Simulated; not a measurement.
# Single-point calculation of Hg2Mo

Hg2Mo (P4₂/mnm, 6 atoms in the cell), computed with DFT PBE, scalar-relativistic, plane waves, PAW, no spin polarisation.

The structure was made by swapping elements on the sites of another compound; it need not be a known phase. It belongs to a series of runs on one base structure; here: rutile type (P4_2/mnm, No. 136). Figures and captions count atoms from 1; the log counts them from 0 in places.

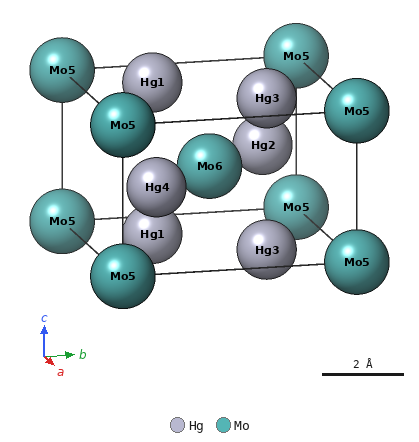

Figure 1. The input geometry (spheres-only view of the cell of the calculation, seen slightly off an axis; atoms are numbered from 1 in the order of the input).

## Key numbers

```json
{"quantity": "outcome", "value": "converged"}
{"quantity": "space group (tolerance 0.01 Å)", "value": "P4₂/mnm (136)"}
{"quantity": "electrons treated", "value": "108"}
{"quantity": "free energy", "value": "−65157.1861 eV"}
{"quantity": "Fermi energy", "value": "14.515 eV"}
{"quantity": "gap on the k-point mesh", "value": "none (metallic)"}
{"quantity": "pressure", "value": "17.26 GPa"}
{"quantity": "largest force (length of the vector)", "value": "1.431 eV/Å"}
{"quantity": "hardware", "value": "1 thread of Arm Neoverse V2, 24 GiB of memory available, shared host"}
{"quantity": "wall time", "value": "9.9 s"}
{"quantity": "peak memory", "value": "0.45 GiB"}
```

Spin–orbit coupling is left out, which matters for Hg. The cell is under a pressure of 17.3 GPa at this level, so it is not at its equilibrium volume.

## The input
```yaml
crystal:
  lattice:
    - [5.9825537044, 0.0, 0.0]
    - [0.0, 5.9825537044, 0.0]
    - [0.0, 0.0, 3.8533688313]
  atoms:
    - { symbol: Hg, position: [0.306, 0.306, 0.0] }
    - { symbol: Hg, position: [0.194, 0.806, 0.5] }
    - { symbol: Hg, position: [0.694, 0.694, 0.0] }
    - { symbol: Hg, position: [0.806, 0.194, 0.5] }
    - { symbol: Mo, position: [0.0, 0.0, 0.0] }
    - { symbol: Mo, position: [0.5, 0.5, 0.5] }
basis:
  ecutwfc: 420
kpoints:
  mp_grid: { grid: [4, 4, 6] }
hamiltonian:
  xc: pbe
scf:
  occupations: { method: gaussian, width: 0.1 }
  lower_state_search: "off"
output:
  forces: true
  stress: true
  eigenvalues: true
```

Command:
```bash
dft run input.yaml --threads 1 --pin off --max-ram 2560MiB --backend cpu --events-out ev --progress --plain --runs-dir out
```

## What the program printed
```
Engine: dft, aarch64-unknown-linux-gnu
Pseudopotentials: kind: paw
Pseudopotential: Hg, paw, valence charge 20, recommended cutoff 420 eV (normal), Hg.paw
Pseudopotential: Mo, paw, valence charge 14, recommended cutoff 420 eV (normal), Mo.paw
Functional definition: PBE
  parameter kappa = 0.804
  parameter beta = 0.06672455060314922
  exchange = pbe_x(kappa = kappa, mu = beta*pi^2/3)
  correlation = pbe_c(beta = beta)
Crystal: 6 atoms, lattice volume = 137.916 Å³
Basis set: ecut = 420 eV, 2693 PW (Γ), exchange–correlation on 80×80×54 points (8 copies of the dense FFT grid, shifted against one another)
Bands: 65, of which v1, the nominal top of the filled ones, is band 54 counted from 1 (53 counted from 0)
Symmetry: 16 space group operations
Space group: P42/mnm (ITA 136), of the structure as read, at distance tolerance 5.2e-5 Å
k-points: 24 of 96
Non-local potential: Hg, projectors of the file, l = 0: 3, l = 1: 2, l = 2: 2, l = 3: 1
Non-local potential: Mo, projectors of the file, l = 0: 3, l = 1: 2, l = 2: 2, l = 3: 1
PAW form: soft (Blöchl's): semilocal exchange-correlation on the pseudo side does not see the compensation charge
PAW one-centre angular grid: Hg, 590 points (default); XC on 64 Gauss nodes
PAW one-centre angular grid: Mo, 590 points (default); XC on 64 Gauss nodes
Initial density: superposition of atomic densities (neutral atoms: chi_scale 0, normalization atom), corrected by the library's trained network
Initial wavefunctions: pseudopotential atomic-orbital guess
Functional: x = pbe(κ = 0.804, μ = 0.2195149727645171), c = pbe(β = 0.06672455060314922)
SCF iter   1: F=—  HF=-65157.199857 eV  |F-HF|=—  |Δ(HF+E_count)|=         —  Δρ=8.79e-3  dr2=1.14e-1  ethr=1.77e-3  ⟨swp⟩=6.0  Hψ=5222  notcnv=0  defer=8
preconditioner: auto → LDOS  [metal: Δε(μ)=0.026 eV  Ē_g=8.723 eV  σ=0.100 eV  W_gap=0.15  n_scr=38 (ndim 8)  ℏωp=24.5 eV  f_vac=0.054  D(μ)=5.31/eV (n_scr^D=38)  β→1.0]
SCF iter   2: F=—  HF=-65157.199063 eV  |F-HF|=—  |Δ(HF+E_count)|=   7.94e-4  Δρ=5.77e-3  dr2=4.82e-2  ethr=1.06e-4  ⟨swp⟩=2.8  Hψ=2849  notcnv=0  defer=69
SCF iter   3: F=—  HF=-65157.186978 eV  |F-HF|=—  |Δ(HF+E_count)|=   1.21e-2  Δρ=1.38e-3  dr2=3.82e-3  ethr=4.46e-5  ⟨swp⟩=2.0  Hψ=2379  notcnv=0  defer=69
SCF iter   4: F=—  HF=-65157.186083 eV  |F-HF|=—  |Δ(HF+E_count)|=   8.95e-4  Δρ=2.89e-4  dr2=1.47e-4  ethr=3.54e-6  ⟨swp⟩=2.1  Hψ=2188  notcnv=0  defer=69
SCF iter   5: F=—  HF=-65157.186074 eV  |F-HF|=—  |Δ(HF+E_count)|=   9.30e-6  Δρ=8.94e-5  dr2=7.45e-6  ethr=1.36e-7  ⟨swp⟩=2.0  Hψ=1691  notcnv=0  defer=69
SCF iter   6: F=—  HF=-65157.186118 eV  |F-HF|=—  |Δ(HF+E_count)|=   4.47e-5  Δρ=1.95e-5  dr2=3.95e-7  ethr=6.90e-9  ⟨swp⟩=2.0  Hψ=2263  notcnv=0  defer=69
SCF iter   7: F=-65157.186119 eV  HF=-65157.186119 eV  |F-HF|=2.75e-9  |Δ(HF+E_count)|=   1.06e-7  Δρ=5.63e-6  dr2=2.55e-8  ethr=9.26e-11  ⟨swp⟩=9.5  Hψ=6099  notcnv=0
SCF 1 converged in 7 iterations: F = -65157.186119 eV  dr2 = 2.55e-8
  greatest PAW one-centre occupation: 1.000 electrons in one spin orbital (limit 2), on the Hg atom at site 2 (counted from 0), in its partial waves of l = 0
```

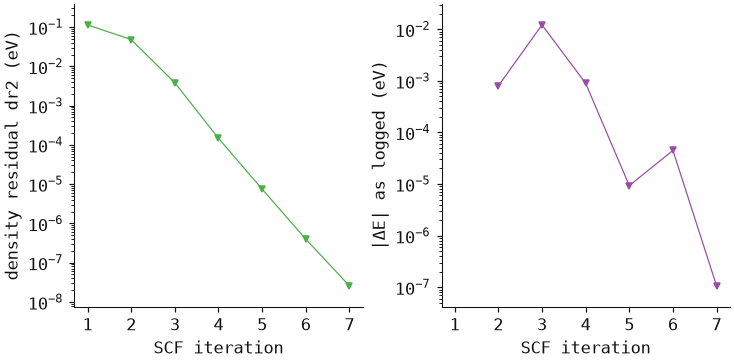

Figure 2. Convergence of the self-consistent field: density residual dr2 and size of the energy change against the SCF iteration. The residual falls at every step.

```
SCF converged after 7 iterations
Free energy (F): -65157.186119 eV
Harris-Foulkes:  -65157.186119 eV  (|F-HF|=2.75e-9)
Internal energy: -65157.158891 eV  (E = F + TS)
E sigma→0 (E₀):  -65157.172505 eV
Entropy (-TS):   -0.027227 eV (-4.538 meV/atom)
Fermi energy:    14.514802 eV
--- Per-component energies (eV) ---
  E_band       = -1898.331776
  E_kinetic    = 3317.565522
  E_local      = -13565.963087  (includes V_loc(G=0)·N_el)
  E_nonlocal   = 573.088613
  E_hartree    = 5673.808875
  E_xc         = -1254.430497
  E_vxc        = -1515.012867  (∫ρ·V_xc dr)
  E_paw        = -46180.258590  (= ΣΔE_a)
  E_vpaw       = -2055.635857  (= ΣTr[D̂ρ^β])
  E_aug_tail   = 0.003751  (compensation charges beyond the density's cutoff)
  E_ewald      = -13720.973478
  E_smearing   = -0.027227  (= −TS)
  E_closure    = 0.000000  (closes the sum)
  Σ components = -65157.186119   (vs F -65157.186119, Δ=0.00e0)
--- Forces (eV/Å), atoms counted from 1 ---
  atom   1  Hg    -1.01186600    -1.01186600     0.00000000
  atom   2  Hg     1.01186600    -1.01186600     0.00000000
  atom   3  Hg     1.01186600     1.01186600    -0.00000000
  atom   4  Hg    -1.01186600     1.01186600    -0.00000000
  atom   5  Mo     0.00000000    -0.00000000     0.00000000
  atom   6  Mo     0.00000000    -0.00000000    -0.00000000
  max |Σ_I F_I| component: 6.66e-16 eV/Å
--- Stress (GPa, compression-positive) ---
       15.662266      -0.000000      -0.000000
       -0.000000      15.662266       0.000000
       -0.000000       0.000000      20.465065
  P = ⅓ Tr σ = 17.2632 GPa (172.632 kbar)
--- Band table (eV; the first three rows and the last of 24) ---
  k-point 0: bands = ["-100.8782", "-100.8780", "-100.8780", "-100.8780", "-49.4185", "-49.4010", "-49.3953", "-49.3953", "-49.3688", "-49.3659", "-49.3659", "-49.3653", "-49.1609", "-49.1590", "-49.1590", "-49.1563", "-46.1712", "-46.1544", "-20.4166", "-20.4080", "-20.3596", "-20.3596", "-20.3377", "-20.3377", "5.6788", "5.9434", "6.3306", "6.3306", "6.5676", "6.6643", "6.8052", "6.8213", "6.8213", "6.9792", "7.1664", "7.2530", "7.2530", "7.3079", "7.4069", "7.4844", "7.4844", "7.5541", "7.5541", "7.6891", "7.7849", "10.2058", "11.1520", "11.1520", "11.9897", "12.1530", "12.5405", "13.7927", "13.7927", "14.8920", "15.6002", "15.6178", "15.6178", "15.9774", "16.5658", "16.5658", "17.4792", "17.9811", "20.1959", "22.1406", "23.8056"]
  k-point 1: bands = ["-100.8782", "-100.8780", "-100.8780", "-100.8780", "-49.4166", "-49.4010", "-49.3953", "-49.3953", "-49.3701", "-49.3675", "-49.3663", "-49.3663", "-49.1606", "-49.1590", "-49.1590", "-49.1566", "-46.1691", "-46.1547", "-20.4233", "-20.4157", "-20.3578", "-20.3578", "-20.3368", "-20.3368", "5.8528", "6.0226", "6.3307", "6.3307", "6.6497", "6.8000", "6.9201", "6.9204", "6.9798", "6.9798", "7.1030", "7.2514", "7.2599", "7.2599", "7.3571", "7.3571", "7.4795", "7.4884", "7.6428", "7.6428", "7.7875", "10.6209", "11.0594", "11.0594", "12.3015", "12.4326", "12.7304", "13.4648", "13.4648", "14.9272", "15.2233", "15.2541", "15.4968", "15.4968", "16.8901", "17.3779", "17.3779", "17.4703", "20.6105", "21.7402", "22.0044"]
  k-point 2: bands = ["-100.8782", "-100.8781", "-100.8780", "-100.8780", "-49.4116", "-49.4019", "-49.3951", "-49.3951", "-49.3729", "-49.3721", "-49.3673", "-49.3673", "-49.1597", "-49.1589", "-49.1589", "-49.1574", "-46.1642", "-46.1559", "-20.4360", "-20.4315", "-20.3545", "-20.3545", "-20.3348", "-20.3348", "6.1725", "6.1876", "6.4742", "6.4742", "6.4921", "6.7053", "6.8691", "7.1578", "7.1578", "7.1617", "7.1916", "7.2355", "7.2355", "7.3046", "7.3046", "7.4084", "7.4849", "7.6414", "7.6414", "7.7120", "7.9771", "10.6755", "10.6755", "10.8282", "12.9762", "13.2469", "13.4723", "13.4841", "13.4841", "13.8600", "14.3755", "14.9091", "15.5294", "15.5294", "15.7940", "17.5582", "18.0372", "18.0372", "18.7835", "19.7169", "20.3980"]
  k-point 23: bands = ["-100.8781", "-100.8781", "-100.8780", "-100.8780", "-49.4063", "-49.4063", "-49.3951", "-49.3951", "-49.3738", "-49.3738", "-49.3678", "-49.3678", "-49.1590", "-49.1590", "-49.1584", "-49.1584", "-46.1592", "-46.1592", "-20.4408", "-20.4408", "-20.3529", "-20.3529", "-20.3338", "-20.3338", "6.2374", "6.2374", "6.5267", "6.5267", "6.5482", "6.5482", "6.8226", "6.8226", "7.0547", "7.0547", "7.1924", "7.1924", "7.4529", "7.4529", "7.5040", "7.5040", "7.5660", "7.5660", "7.8103", "7.8103", "10.2700", "10.2700", "10.5593", "10.5593", "12.5162", "12.5162", "12.5192", "12.5192", "14.1653", "14.1653", "14.6808", "14.6808", "15.6639", "15.6639", "15.8645", "15.8645", "16.2583", "16.2583", "21.1617", "21.1617", "21.7406"]
```

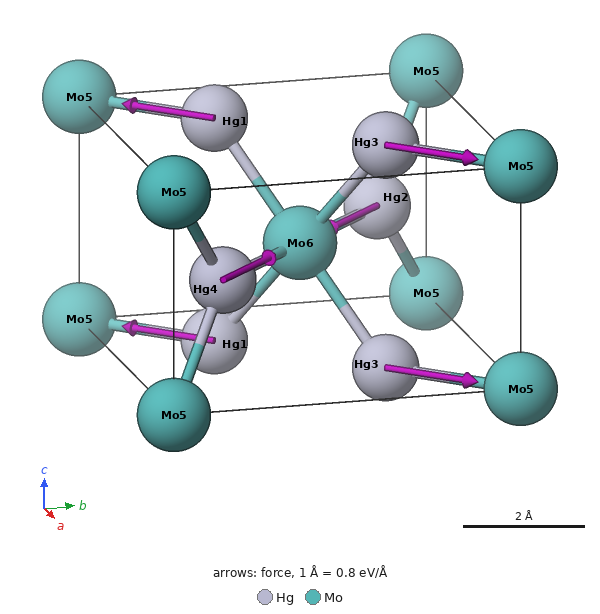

Figure 3. Forces on the atoms as pink arrows (ball-and-stick view of the cell of the calculation, seen slightly off an axis; atoms are numbered from 1 in the order of the input). The largest act on all 4 Hg atoms (1.43 eV/Å). The geometry is not a stationary point of this energy.
